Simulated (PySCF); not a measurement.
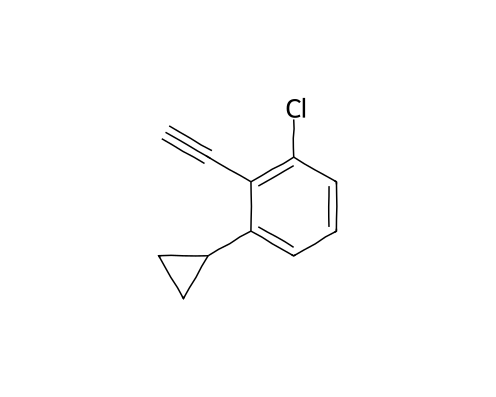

Figure made from data computed with PySCF.

A structural formula.

Give its SMILES.

Answer. C#Cc1c(Cl)cccc1C1CC1

What is the molecular formula?

Answer. C11H9Cl.

An optimisation with PBE0-D3(BJ)/def2-SVP gave a structure of which point group?

Answer. C1. Other conformers may differ.

Cost: the PBE0-D3(BJ)/def2-SVP geometry optimisation behind this (21 atoms in its input) took 1.8 min of wall time on 2 threads of AMD EPYC 9R45, with a peak memory of 1.2 GiB. The host was shared, so the time is rough.
